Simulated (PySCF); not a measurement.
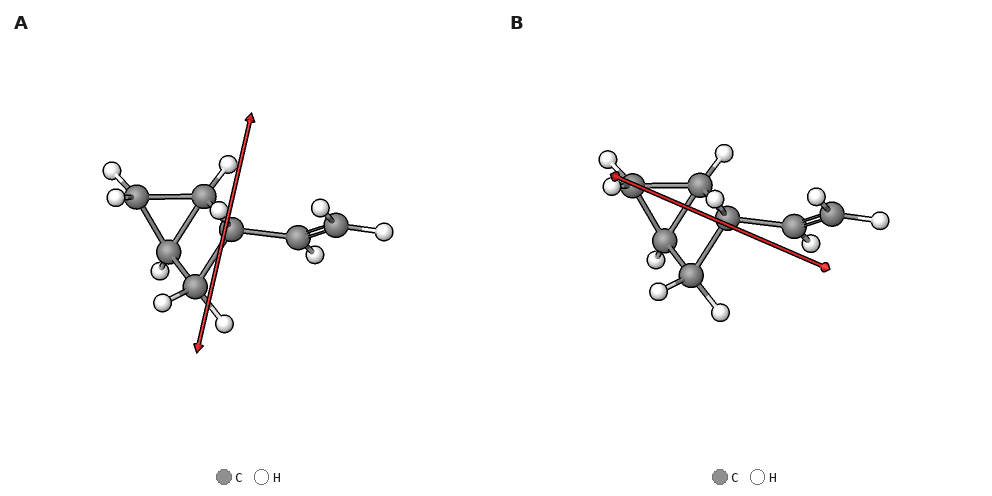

The double arrows show the directions of two transition dipoles from the ground state (lengths mean nothing). The computed structure is the end point of a GFN2-xTB optimisation. No frequency run is at hand to confirm it as a minimum. Level of theory: TDDFT B3LYP/def2-SVPD, vertical, gas phase, core orbitals frozen in the response (PySCF 2.14.0).

Question. One belongs to singlet state 2 and one to singlet state 4. Which is which?

Answer. A: state 2, 6.89 eV (180 nm), oscillator strength 0.040, mainly HOMO → LUMO+1 (weight 0.87).
B: state 4, 7.04 eV (176 nm), oscillator strength 0.059, of mixed character, with the largest part HOMO → LUMO+2 (weight 0.47).

Time and hardware: the TDDFT B3LYP/def2-SVPD run behind this (17 atoms in its input) took 51 s on one thread (processor not recorded).
